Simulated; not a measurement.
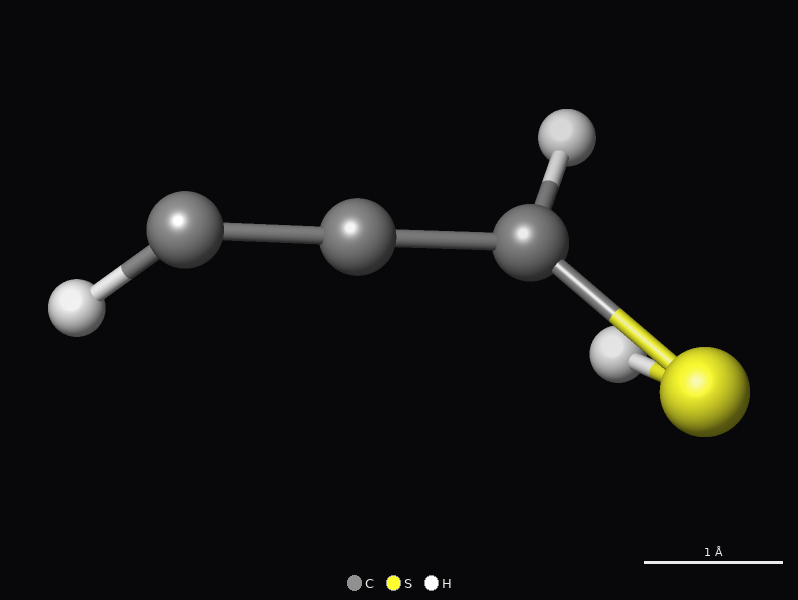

The picture shows the input geometry.

Input:

```yaml
crystal:
  periodic: [false, false, false]
  atoms:
    - {symbol: C, position_ang: [-0.591103, 1.231133, 0.047038]}
    - {symbol: C, position_ang: [0.013135, 0.071125, 0.012502]}
    - {symbol: C, position_ang: [0.631034, -1.088228, -0.018655]}
    - {symbol: S, position_ang: [-0.010407, -2.663826, -0.374288]}
    - {symbol: H, position_ang: [-0.682090, 1.867159, -0.836443]}
    - {symbol: H, position_ang: [0.575533, -1.903857, -0.693391]}
    - {symbol: H, position_ang: [1.699809, -1.034203, 0.214876]}
basis:
  gaussian: {orbitals: def2-SVPD}
total_charge: -1
hamiltonian: {xc: pbe, dispersion: d4}
relax: {f_tol: 0.03, max_steps: 250}
```

Command:

```sh
dft run in.yaml --threads 2 --pin off --events-out ev --progress --plain --max-ram 4352MiB
```

Output (its end):

```
mean field -13979.86942784 eV, -513.7507255771 hartree, gradient 2.1e-5 eV, S^2 0.000000; 1 other end points of the search recorded, 0 dependent functions left out
the calculation of the forces begins
reference -13979.86947032 eV, -513.7507271382 hartree; 19, 19 occupied and 92, 92 virtual orbitals, 969 factors
Total energy: -13980.02267925 eV, -513.7563574628 hartree
Atom 0 at    -0.469279     1.113473    -0.363126 Å, force     0.005500    -0.000793     0.001252 eV/Å
Atom 1 at     0.069931     0.010493    -0.293985 Å, force    -0.022586    -0.001799     0.005014 eV/Å
Atom 2 at     0.717299    -1.293458    -0.216195 Å, force     0.010831    -0.000936    -0.001312 eV/Å
Atom 3 at    -0.379880    -2.653857     0.406971 Å, force     0.006663     0.007830    -0.003842 eV/Å
Atom 4 at    -1.020936     2.039070    -0.388888 Å, force    -0.000797     0.007802    -0.002728 eV/Å
Atom 5 at     1.104755    -1.544467    -1.229879 Å, force    -0.000575    -0.006304    -0.001526 eV/Å
Atom 6 at     1.614022    -1.191951     0.436741 Å, force     0.000964    -0.005801     0.003142 eV/Å
Dipole moment:     0.361105     0.927275    -0.306200 e Å
```

A run of the calculation behind this (7 atoms in its input) took 38 s (wall time) on 2 threads of Intel Xeon Platinum 8175M. The host was shared, so the time is rough. The program was a development build.
